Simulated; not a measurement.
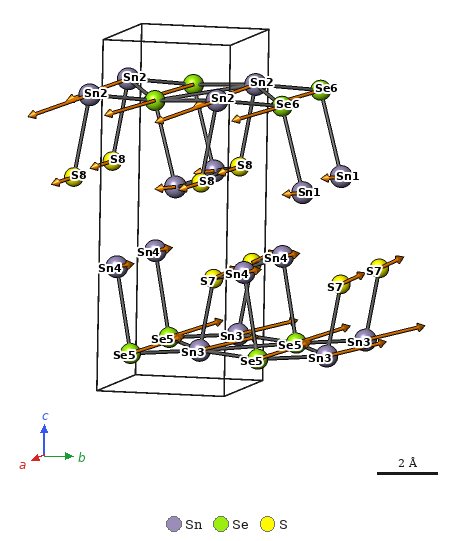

A relaxation of a crystal of Sn2SeS (a generated structure, set up in P1) (coarse preliminary run). The starting structure is drawn; orange arrows show the displacements (the part carried along by the change of the cell is left out), at their true length.

Style: ball-and-stick. Shown: the cell of the calculation, repeated 2 × 2 × 1 with one cell outlined, slightly off an axis.

Method: DFT PBE, scalar-relativistic, plane waves, PAW.

Input
```yaml
crystal:
  lattice:
    - [-0.0422992918, 4.0533359147, -0.1156987937]
    - [-4.5291465403, 0.0471792659, 0.0083555091]
    - [-0.0265929037, -0.3256263282, 11.8029907245]
  atoms:
    - { symbol: Sn, position: [0.2635294063, 0.6680529404, 0.6034823462] }
    - { symbol: Sn, position: [0.7374346721, 0.1246037345, 0.8785733104] }
    - { symbol: Sn, position: [0.2500082201, 0.876425755, 0.1406511349] }
    - { symbol: Sn, position: [0.7461317577, 0.3642864955, 0.3930431346] }
    - { symbol: Se, position: [0.7380909725, 0.4812256678, 0.1477173707] }
    - { symbol: Se, position: [0.2461365895, 0.4892063198, 0.8458108537] }
    - { symbol: S, position: [0.2735239861, 0.9831477769, 0.347819942] }
    - { symbol: S, position: [0.7451443957, 0.0130513102, 0.6429019075] }
basis:
  ecutwfc: 420
kpoints:
  mp_grid: { grid: [4, 4, 1] }
hamiltonian:
  xc: pbe
scf:
  occupations: { method: gaussian, width: 0.1 }
  lower_state_search: "off"
output:
  forces: true
  stress: true
  eigenvalues: true
relax:
  adjacent_minimum: "off"
  f_tol: 0.025
  max_steps: 60
  cell: { stress_tol: 0.25 }
```

Launched with:
```bash
dft run input.yaml --threads 1 --pin off --max-ram 2560MiB --backend cpu --events-out ev --progress --plain --runs-dir out
```

Question: What happened in the run?

Answer: The atom that moves furthest relative to the cell is Sn2 (2.37 Å along [1 −1 0]). By element the largest moves are Sn 2.37 Å, Se 2.06 Å, S 1.03 Å. The drawn cell changes as follows: a 4.055 → 4.142 Å (+2.1 %), b 4.529 → 4.488 Å (−0.9 %), c 11.808 → 12.986 Å (+10.0 %), α 89.8° → 70.3°, β 93.2° → 108.1°, γ 88.8° → 90.2°; the volume changes by −0.9 %. Near-neighbour distances that change, for instance: Sn2–Se6 2.573 → 2.809 Å, Sn2–Se6 (another image) 3.544 → 3.312 Å, Sn2–Se6 (another image) 3.541 → 3.343 Å, Sn1–Se6 2.976 → 2.786 Å. Bond angles that change, for instance: Sn1–Se6–Sn2 111.4° → 101.7°, Sn3–S7–Sn4 108.6° → 101.9°, Sn1–S8–Sn2 109.2° → 103.3°. The space group (tolerance 0.01 Å) goes from P1 (No. 1) to P-1 (No. 2). The energy falls by 0.837 eV per cell of the calculation in 31 accepted moves (35 points after the start). The largest force component goes from 1.2 to 0.0091 eV/Å. Pressure: 2.20 GPa at the start and −0.01 GPa at the end. The line search rejected the trial steps at points 19, 33 of the run. The SCF was repeated twice at an unchanged geometry on a basis and grid sized afresh for the cell, which shifted the energy by 46.9 meV per cell of the calculation at most.

Limits of the set-up: layers or molecules are held without a dispersion correction, so their spacing is unreliable.

The PBE cell relaxation behind this (8 atoms in its input) took 5.8 min (wall time) on one thread of Intel Xeon Platinum 8488C (Sapphire Rapids), with a peak memory of 0.54 GiB. The host was shared with other jobs. The program was a development build.
